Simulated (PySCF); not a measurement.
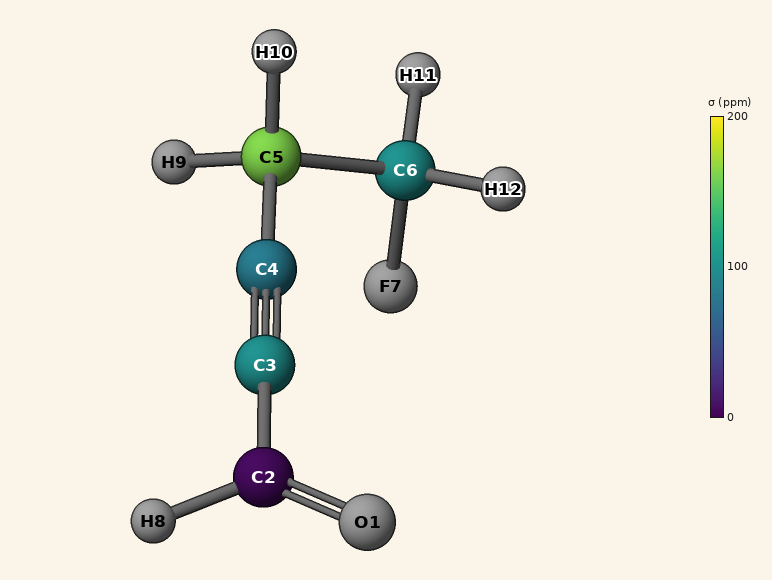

Atoms are coloured by their isotropic NMR shieldings (C only, the others grey). The geometry was computed by an optimisation with GFN2-xTB. No frequency run is at hand to confirm it as a minimum. Level of theory: GIAO PBE0/pcSseg-1 NMR shielding, non-relativistic, gas phase (PySCF 2.14.0).

List the isotropic NMR shieldings of the C atoms.

| atom | σ (ppm) |
| --- | --- |
| C2 | 6.2 |
| C3 | 99.4 |
| C4 | 82.6 |
| C5 | 161.9 |
| C6 | 100.7 |

Run time: the PBE0/pcSseg-1 NMR shielding run behind this (12 atoms in its input) took 20 s of wall time on one thread (processor not recorded).
